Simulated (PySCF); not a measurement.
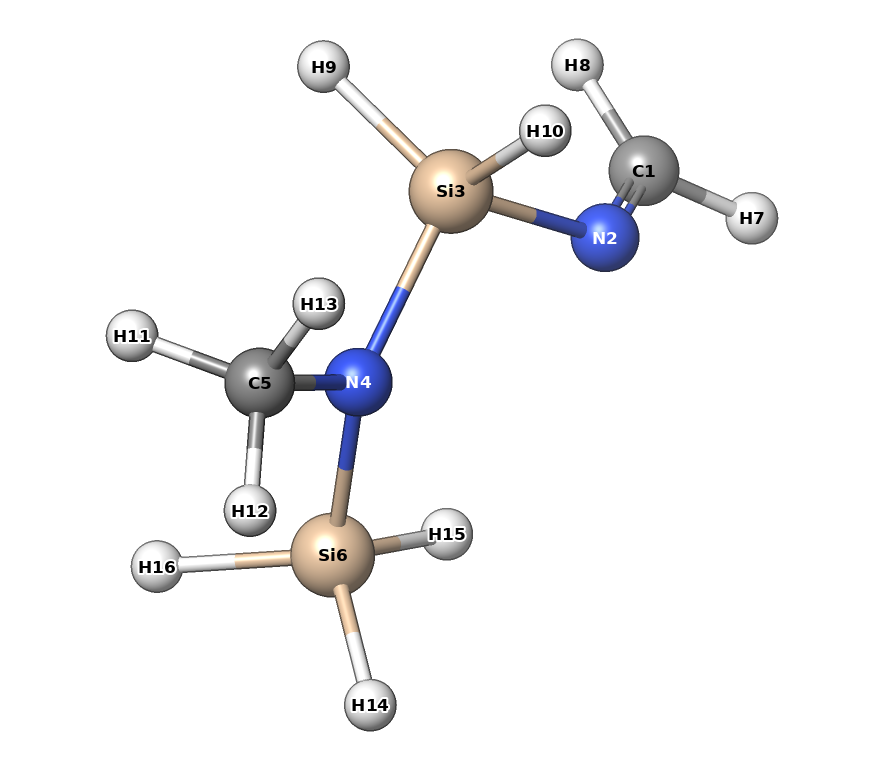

The geometry was computed by an optimisation with GFN2-xTB. No frequency run is at hand to confirm it as a minimum. Method: B3LYP/pcJ-1 indirect spin-spin coupling, non-relativistic, gas phase (PySCF 2.14.0). Isotopes: 13C, 1H, 15N, 29Si.

Give the spin–spin coupling constants of these pairs, with the number of bonds between them: Si3/Si6, N4/H14, N4/H10, N4/H15, N2/Si6, Si6/H13.

| pair | bonds apart | J (Hz) |
| --- | --- | --- |
| Si3, Si6 | 2 | 5.1 |
| N4, H14 | 2 | −5.0 |
| N4, H10 | 2 | −4.4 |
| N4, H15 | 2 | −5.5 |
| N2, Si6 | 3 | 1.3 |
| Si6, H13 | 3 | −12.4 |

The geometry is semi-empirical. Around Si such bond lengths and angles can be off by a tenth of an ångström or more and by several degrees, and values that hang on the shape move with them.

The B3LYP/pcJ-1 indirect spin-spin coupling run behind this (16 atoms in its input) took 2.7 min of wall time on one thread of Arm Neoverse N1, with a peak memory of 1.1 GiB. The host was shared with other jobs.
